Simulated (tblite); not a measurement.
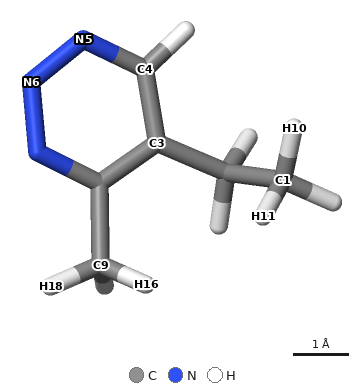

Starting structure of C$_{6}$H$_{9}$N$_{3}$. Style: stick. Shown face on.

All numbers below come from tblite, GFN2-xTB geometry optimisation, gas phase.

```xyz
18

C     2.0146   -0.5511    0.5982
C     1.1290   -0.3683   -0.6454
C    -0.0393    0.5034   -0.3661
C     0.0362    1.8798   -0.5062
N    -0.9863    2.7121   -0.2491
N    -2.1303    2.2135    0.1216
N    -2.3014    0.9256    0.2784
C    -1.2787    0.0693    0.0504
C    -1.5903   -1.3892    0.2567
H     2.3894    0.4125    0.9561
H     1.4439   -1.0076    1.4202
H     2.8564   -1.1964    0.3714
H     1.7296    0.0603   -1.4360
H     0.8135   -1.3537   -1.0053
H     0.9518    2.3706   -0.8045
H    -0.9129   -1.8246    0.9986
H    -1.5185   -1.9288   -0.6864
H    -2.6155   -1.5210    0.6357
```

### Predict the outcome.

N6 moves most after the best rigid fit: 0.060 Å. Largest moves by element: N 0.060 Å, H 0.045 Å, C 0.027 Å. Some distances before and after: C3–C8 1.378 → 1.402 Å, N7–C8 1.353 → 1.331 Å, N6–N7 1.309 → 1.288 Å, C4–N5 1.343 → 1.325 Å. Bond angles that change, for instance: H13–C2–H14 106.0° → 108.4°, H16–C9–H18 107.2° → 109.5°, H16–C9–H17 110.4° → 108.2°. Over 34 geometry steps the energy falls by 2.16 kcal/mol. Cost: 0.22 s on 1 thread of Arm Neoverse V1, with other jobs on the host.

The structure at the end:

```xyz
18

C     1.9910   -0.5396    0.6037
C     1.1433   -0.3752   -0.6605
C    -0.0327    0.5064   -0.3852
C     0.0480    1.8897   -0.5078
N    -0.9757    2.6849   -0.2345
N    -2.0959    2.1790    0.1558
N    -2.2634    0.9102    0.2986
C    -1.2823    0.0449    0.0524
C    -1.6053   -1.3961    0.2625
H     2.3566    0.4268    0.9439
H     1.4079   -0.9849    1.4066
H     2.8440   -1.1816    0.4004
H     1.7544    0.0791   -1.4438
H     0.8085   -1.3536   -1.0077
H     0.9552    2.3812   -0.8347
H    -0.9197   -1.8421    0.9806
H    -1.5198   -1.9440   -0.6750
H    -2.6229   -1.4787    0.6330
```

After the run, drawn alike:

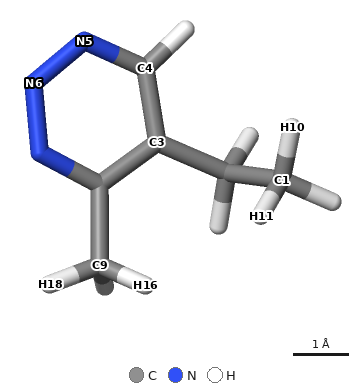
